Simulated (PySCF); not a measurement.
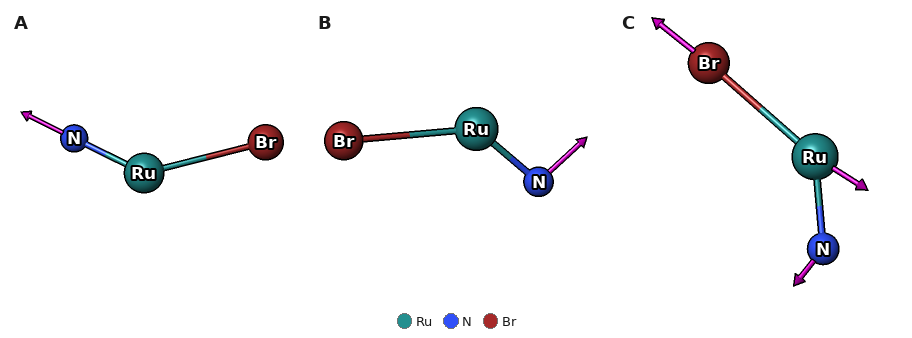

3 normal modes of one molecule or complex, as arrows. Charge 0, singlet. Harmonic vibrations computed with RKS-based PBE0, Ru def2-SVP with ECP28, N def2-SVP, Br def2-SVP; scalar-relativistic core potentials; density fitting (PySCF 2.14.0) at a stationary point of the same level. Other spin states may lie lower.

### Match the panels to the wavenumbers 102 cm⁻¹, 275 cm⁻¹, 1291 cm⁻¹.

A: 1291 cm⁻¹, Ru–N stretching
B: 102 cm⁻¹, Br–Ru–N bending
C: 275 cm⁻¹, Ru–Br stretching

Run time: the PySCF run behind this (3 atoms in its input) took 32 s of wall time on 2 threads of AMD EPYC 7R43 (Zen 3). The host was shared with other jobs.
